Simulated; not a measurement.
# Cd2O3: candidate structures

Aim: relax 2 candidate structures of Cd2O3 by the same steps and rank them by energy.

Program: an electronic-structure code. Level of theory: DFT PBE, scalar-relativistic, plane waves, PAW. These are calculated values, not measurements.

## 1. The structure to begin with

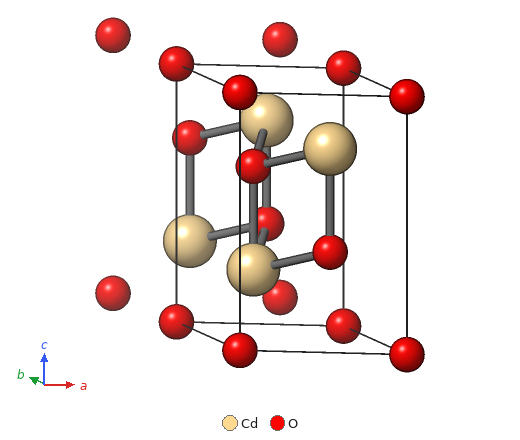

The starting structure, seen slightly off an axis (cadmium orange, oxygen red). 1×2×1 cells are drawn. Atoms on the faces are drawn again on the opposite ones.

Structure file:

```xyz
5
Lattice="3.7098 0.0000 0.0000 -1.8549 3.2128 0.0000 0.0000 0.0000 5.7719" Properties=species:S:1:pos:R:3 pbc="T T T"
Cd    0.0000    2.1419    1.4141
Cd    1.8549    1.0709    4.3578
O     0.0000    0.0000    0.0000
O     0.0000    2.1419    3.7229
O     1.8549    1.0709    2.0490
```

This is candidate A: A-type sesquioxide type (P-3m1, No. 164).

## 2. Probe: one point at the start (candidate A)

input.yaml reads:

```yaml
crystal:
  lattice:
    - [3.7098359212, 0.0, 0.0]
    - [-1.8549179606, 3.2128121517, 0.0]
    - [0.0, 0.0, 5.7719020805]
  atoms:
    - { symbol: Cd, position: [0.3333333333, 0.6666666667, 0.245] }
    - { symbol: Cd, position: [0.6666666667, 0.3333333333, 0.755] }
    - { symbol: O, position: [0.0, 0.0, 0.0] }
    - { symbol: O, position: [0.3333333333, 0.6666666667, 0.645] }
    - { symbol: O, position: [0.6666666667, 0.3333333333, 0.355] }
basis:
  ecutwfc: 420
kpoints:
  mp_grid: { grid: [6, 6, 4] }
hamiltonian:
  xc: pbe
scf:
  occupations: { method: gaussian, width: 0.1 }
  lower_state_search: "off"
output:
  forces: true
  stress: true
  eigenvalues: true
```

The run is started by

```bash
$ dft run input.yaml --threads 1 --pin off --max-ram 2560MiB --backend cpu --events-out ev --progress --plain --runs-dir out
```

Output, cut to the lines that bear on the results:

```text
Warning: RAYON_NUM_THREADS=1 ignored (pool sized by the plan → 1); use --threads N
[...]
Pseudopotentials: kind: paw
Pseudopotential: Cd, paw, valence charge 20, recommended cutoff 420 eV (normal), Cd.paw
Pseudopotential: O, paw, valence charge 6, recommended cutoff 420 eV (normal), O.paw
Functional definition: PBE
[...]
Crystal: 5 atoms, lattice volume = 68.795 Å³
Basis set: ecut = 420 eV, 1363 PW (Γ), exchange–correlation on 50×50×80 points (8 copies of the dense FFT grid, shifted against one another)
Bands: 35, of which v1, the nominal top of the filled ones, is band 29 counted from 1 (28 counted from 0)
Symmetry: 12 space group operations
Space group: P-3m1 (ITA 164), of the structure as read, at distance tolerance 4.1e-5 Å
[...]
SCF converged after 10 iterations
Free energy (F): -18205.535090 eV
[...]
E sigma→0 (E₀):  -18205.503620 eV
Entropy (-TS):   -0.062941 eV (-12.588 meV/atom)
Fermi energy:    8.801451 eV
[...]
--- Forces (eV/Å), atoms counted from 1 ---
  atom   1  Cd     0.00000000    -0.00000000    -0.36529118
  atom   2  Cd     0.00000000     0.00000000     0.36529118
  atom   3  O      0.00000000     0.00000000     0.00000000
  atom   4  O      0.00000000     0.00000000     0.39518083
  atom   5  O      0.00000000    -0.00000000    -0.39518083
[...]
--- Stress (GPa, compression-positive) ---
       -2.944719       0.000000       0.000000
        0.000000      -2.944719      -0.000000
        0.000000      -0.000000      -0.211186
  P = ⅓ Tr σ = -2.0335 GPa (-20.335 kbar)
--- Band table (eV; the first three rows and the last of 24) ---
[...]
```

It took 6.5 s on 1 thread of an x86-64 CPU, shared host; peak memory 0.36 GiB.

Read-out: pressure -2.0 GPa, largest force 0.40 eV/Å, gap on this mesh none (metal). By this gap the next run takes a mesh of 12×12×8.

[end of part 1 of 4]
